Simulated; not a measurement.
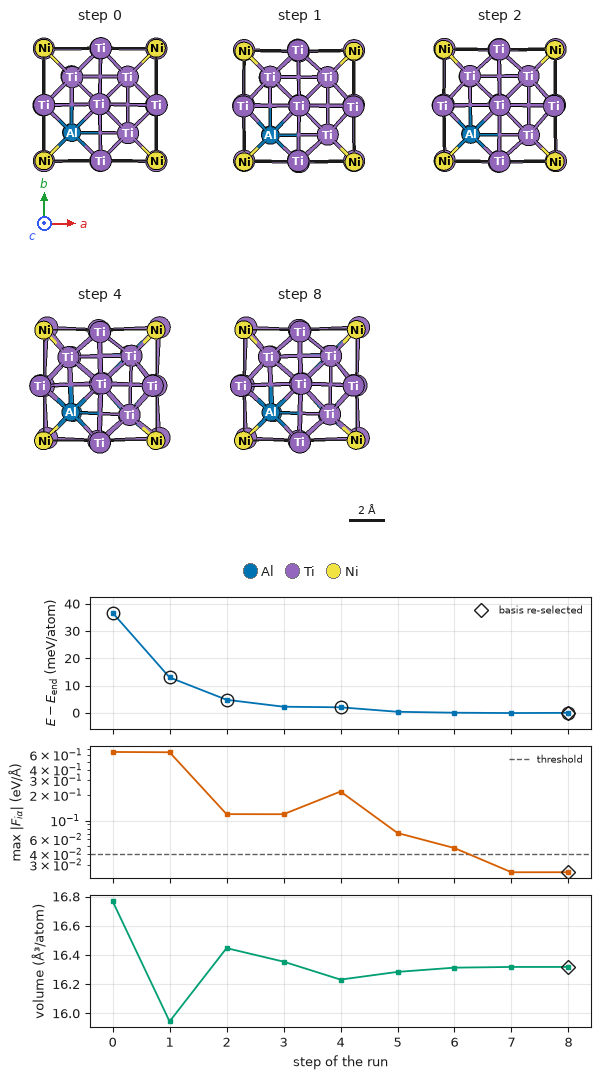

Frames of a relaxation of crystalline Ti11Al4Ni (a generated structure, set up in P1) (coarse preliminary run), marked on the history of the run. The picture is a ball-and-stick view of the cell of the calculation, seen along the c axis.

Case: elements placed on the bcc lattice with unlike neighbours.

Method: DFT PBE, scalar-relativistic, plane waves, PAW. Settings: plane-wave cutoff 420 eV; k-point mesh 2 × 2 × 2; occupations gaussian; smearing width 0.1 eV; mesh shifted by (0.5, 0.5, 0.5); collinear spin; cell and atoms relaxed; force threshold 0.04 eV/Å; at most 50 steps.

### What happens along the run?

Over 7 accepted moves (8 points after the start) the energy falls by 36.7 meV per atom. Largest force component: 0.65 eV/Å at the start, 0.024 eV/Å at the end. Pressure: −2.44 GPa at the start and 0.05 GPa at the end. At 1 point the geometry stayed and the basis and grid were re-selected for the new cell (energy shift of 0.1 meV per atom at most each time). The atom that moves furthest relative to the cell is a Ti atom (0.22 Å along [−3 1 2]). By element the largest moves are Ti 0.22 Å, Al 0.22 Å, Ni 0.01 Å. The drawn cell changes as follows: a 6.450 → 6.456 Å (+0.1 %), b 6.450 → 6.353 Å (−1.5 %), c 6.450 → 6.366 Å (−1.3 %), α 90.0° → 90.7°, β 90.0° → 90.2°, γ 90.0° → 89.8°; the volume changes by −2.7 %. Among the contacts that change: Ti–Ti 3.189 → 3.564 Å, Ti–Ti 3.262 → 2.894 Å, Al–Al 3.230 → 2.866 Å, Ti–Ti 3.168 → 3.452 Å. The space group stays P1 (No. 1). The program noted that the starting moments weren't kept. The run may lie on a higher electronic state than the lowest, so the end point isn't shown to be the ground-state structure. Cost: 2.9 min on 4 threads of Intel(R) Xeon(R) Platinum 8488C (Sapphire Rapids), with other jobs on the host, peak memory 1.3 GiB. From step 0 to 1: Al and Ti atoms move most (0.17 Å), volume −4.9 %, energy −23.7 meV per atom. From step 1 to 2: a Ti atom moves most (0.06 Å), volume +3.1 %, energy −8.2 meV per atom. From step 2 to 4: Ti atoms move most (0.19 Å), volume −1.3 %, energy −2.8 meV per atom. From step 4 to 8: a Ti atom moves most (0.05 Å), volume +0.5 %, energy −2.0 meV per atom.

```json
{"step": "0", "E − E(0), meV/atom": "0.00", "largest force component, eV/Å": "0.6501", "pressure, GPa": "-2.44", "volume, Å³/atom": "16.769", "note": ""}
{"step": "1", "E − E(0), meV/atom": "-23.71", "largest force component, eV/Å": "0.6449", "pressure, GPa": "2.89", "volume, Å³/atom": "15.945", "note": ""}
{"step": "2", "E − E(0), meV/atom": "-31.90", "largest force component, eV/Å": "0.1194", "pressure, GPa": "-0.89", "volume, Å³/atom": "16.447", "note": ""}
{"step": "3", "E − E(0), meV/atom": "-34.45", "largest force component, eV/Å": "0.1191", "pressure, GPa": "-0.21", "volume, Å³/atom": "16.354", "note": ""}
{"step": "4", "E − E(0), meV/atom": "-34.67", "largest force component, eV/Å": "0.2211", "pressure, GPa": "0.80", "volume, Å³/atom": "16.232", "note": ""}
{"step": "5", "E − E(0), meV/atom": "-36.31", "largest force component, eV/Å": "0.0714", "pressure, GPa": "0.23", "volume, Å³/atom": "16.284", "note": ""}
{"step": "6", "E − E(0), meV/atom": "-36.65", "largest force component, eV/Å": "0.0473", "pressure, GPa": "0.07", "volume, Å³/atom": "16.313", "note": ""}
{"step": "7", "E − E(0), meV/atom": "-36.77", "largest force component, eV/Å": "0.0245", "pressure, GPa": "0.05", "volume, Å³/atom": "16.318", "note": ""}
{"step": "8", "E − E(0), meV/atom": "-36.70", "largest force component, eV/Å": "0.0245", "pressure, GPa": "0.05", "volume, Å³/atom": "16.318", "note": "same geometry, new basis"}
```

Limits of the set-up: the k-point mesh is coarse for a cell with partly filled bands.
